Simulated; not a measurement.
## Electronic structure of SiGe (interface cell) in real space

The calculation's input:

```
crystal:
  lattice:
    - [3.8402969286, 0.0, 0.0]
    - [0.0, 3.8402969286, 0.0]
    - [0.0, 0.0, 33.77775]
  atoms:
    - { symbol: Si, position: [0.0, 0.0, 0.0] }
    - { symbol: Si, position: [0.5, 0.0, 0.0401965791] }
    - { symbol: Si, position: [0.5, 0.5, 0.0803931582] }
    - { symbol: Si, position: [0.0, 0.5, 0.1205897373] }
    - { symbol: Si, position: [0.0, 0.0, 0.1607863164] }
    - { symbol: Si, position: [0.5, 0.0, 0.2009828955] }
    - { symbol: Si, position: [0.5, 0.5, 0.2411794747] }
    - { symbol: Si, position: [0.0, 0.5, 0.2813760538] }
    - { symbol: Si, position: [0.0, 0.0, 0.3215726329] }
    - { symbol: Si, position: [0.5, 0.0, 0.361769212] }
    - { symbol: Si, position: [0.5, 0.5, 0.4019657911] }
    - { symbol: Si, position: [0.0, 0.5, 0.4421623702] }
    - { symbol: Ge, position: [0.0, 0.0, 0.4823589493] }
    - { symbol: Ge, position: [0.5, 0.0, 0.5254957035] }
    - { symbol: Ge, position: [0.5, 0.5, 0.5686324578] }
    - { symbol: Ge, position: [0.0, 0.5, 0.611769212] }
    - { symbol: Ge, position: [0.0, 0.0, 0.6549059662] }
    - { symbol: Ge, position: [0.5, 0.0, 0.6980427204] }
    - { symbol: Ge, position: [0.5, 0.5, 0.7411794747] }
    - { symbol: Ge, position: [0.0, 0.5, 0.7843162289] }
    - { symbol: Ge, position: [0.0, 0.0, 0.8274529831] }
    - { symbol: Ge, position: [0.5, 0.0, 0.8705897373] }
    - { symbol: Ge, position: [0.5, 0.5, 0.9137264916] }
    - { symbol: Ge, position: [0.0, 0.5, 0.9568632458] }
scf:
  occupations: { method: gaussian, width: 0.02 }
output:
  forces: true
  stress: true
  write_density: true
  write_potential: true
  elf: true
  volumetric_format: npy
kpoints:
  mp_grid: { grid: [8, 8, 1] }
hamiltonian:
  xc: pbesol
relax:
  f_tol: 0.01
  max_steps: 120
  cell: { fix: [a, b, angles] }
```

Launched as:

```sh
dft run input.yaml --threads 4 --pin off --max-ram 11264MiB --backend cpu --events-out ev --progress --plain --runs-dir out
```

The fields are those of the relaxed geometry.

Computed pressure about 2 GPa in this cell.

These are results of DFT PBEsol, scalar-relativistic, plane waves, PAW, not measurements.

In a PAW calculation such maps are meaningful between the atoms, not at the nuclei.

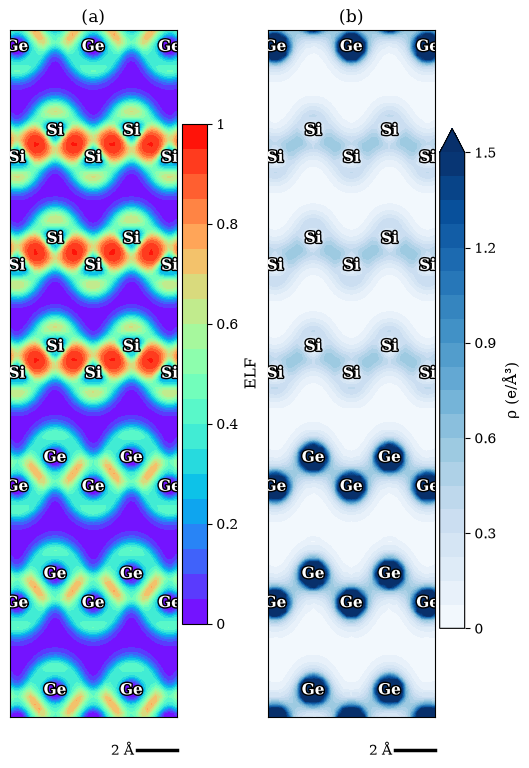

Figure 1. (a) ELF; (b) valence charge density (pseudo) on the (100) plane of the calculation cell.

### What do the fields say about this system?

The plane passes through Si and Ge nuclei.
Si–Si (2.35 Å): ρ at the midpoint is about 0.56 e/Å³; the ELF peaks at about 0.95 between the atoms: a shared electron pair.
Ge–Ge (2.41 Å): ρ is about 0.53 e/Å³ halfway; the ELF peaks at about 0.75 between the atoms; a shared electron pair.
The density dies away to nearly zero in the voids.

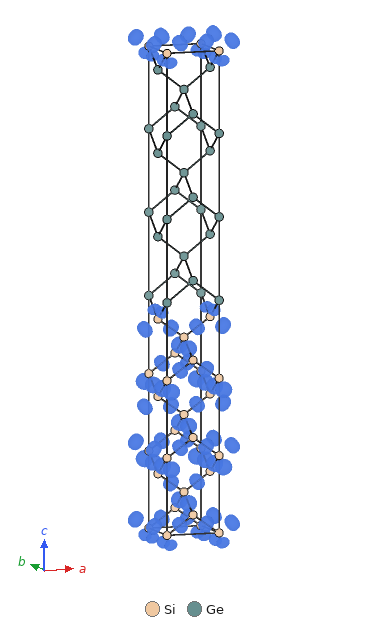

Figure 2. Isosurface of the electron localisation function at 0.85 (blue), seen slightly off an axis. Only the valence region is drawn (cores and ρ < 0.01 e/Å³ removed). Sticks mark near contacts.

### Describe the localisation domains.

At this value the surface marks out four regions between bonded Ge–Si atoms (shared pairs) and 22 regions between bonded Si–Si atoms (shared pairs), counted in one cell of 24 atoms. Regions shared between cells count once. Profiles from the grid: Si–Ge (2.38 Å): the ELF peaks at about 0.90 between the atoms, as expected for a covalent bond.

The PBEsol cell relaxation behind this (24 atoms in its input) took 1.7 min on 4 threads of Intel Xeon 6975P-C (Granite Rapids), with a peak memory of 2.3 GiB. The host was shared, so the time is rough. The program was a development build.
